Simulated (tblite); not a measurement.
**Run report: C3H3F5O, frequency calculation**

C3H3F5O (2,2,3,3,3-pentafluoro-1-propanol), computed with GFN2-xTB harmonic vibrations, gas phase (tblite 0.8.0).

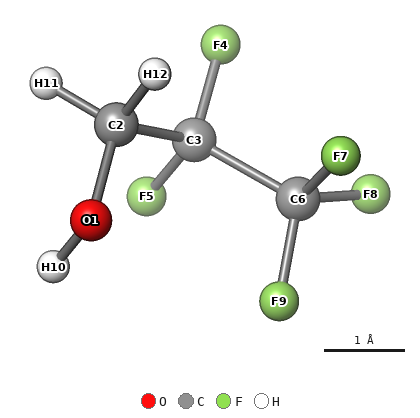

The input geometry (ball-and-stick view, seen at a tilt; atoms are numbered from 1 in the order of the input).

Key numbers

```tsv
quantity	value
outcome	converged
total energy	−970.6604 eV
zero-point energy	41.0500 kcal/mol
hardware	1 CPU thread, shared host
peak memory	0.19 GiB
```

Input file
```
{"job": {"kind": "ir", "xc": "GFN2-xTB", "basis": "xTB"}, "charge": 0, "multiplicity": 1}
O     -1.730418    -0.601070     0.358739
C     -1.014441     0.588396     0.371187
C      0.312732     0.477114    -0.399537
F      1.007083     1.633241    -0.309825
F      0.069265     0.278765    -1.721221
C      1.219664    -0.681005     0.094033
F      1.342445    -0.649654     1.421400
F      2.441965    -0.601382    -0.424964
F      0.712996    -1.864439    -0.243695
H     -1.999988    -0.825900    -0.541497
H     -1.571370     1.425672    -0.072291
H     -0.787535     0.818889     1.415616
```

The first line tells a small driver script what to run in tblite; the rest is the geometry in Å.

Run as:
```bash
OMP_NUM_THREADS=1 python <driver script> task.json out
```

Log
```
mode    cm-1     km/mol
  1      40.6      0.26
  2      72.6      4.39
  3     152.6      4.63
  4     179.2      4.55
  5     222.4      0.35
  6     297.5     17.84
  7     330.0      1.17
  8     353.6     17.13
  9     409.0    196.81
 10     424.8     16.23
 11     470.1     10.45
 12     533.0      6.19
 13     568.3     36.98
 14     600.3     37.11
 15     722.4      4.35
 16     897.4     26.86
 17    1038.6    146.99
 18    1063.6     65.29
 19    1105.0    112.35
 20    1110.9    240.65
 21    1122.9    487.17
 22    1149.2     17.23
 23    1153.7     55.43
 24    1216.3     30.04
 25    1303.4     37.55
 26    1326.9     43.42
 27    1442.2      4.79
 28    2907.9     21.84
 29    2993.6      2.36
 30    3506.9     29.18
ZPE 171.753  H(298)-E 198.245  G(298)-E 82.703 kJ/mol  S 387.53 J/(mol K)
```

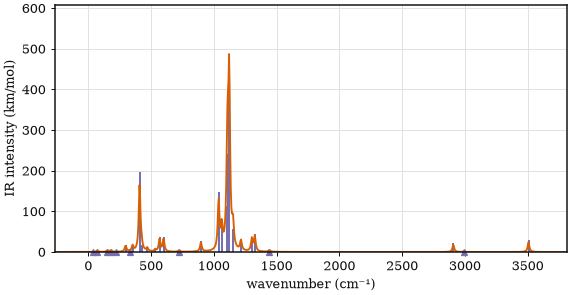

Harmonic infrared spectrum, unscaled: sticks (degenerate modes added up, dark ones marked on the axis) with a Lorentzian envelope of 16 cm⁻¹ full width, scaled to the tallest stick. 30 modes from 41 to 3507 cm⁻¹, none imaginary. The strongest line is at 1123 cm⁻¹ (487 km/mol).

Time and hardware: the GFN2-xTB harmonic vibrations run behind this (12 atoms in its input) took 0.35 s of wall time on one thread of AMD EPYC 7B13. The machine was shared, so the time is rough.
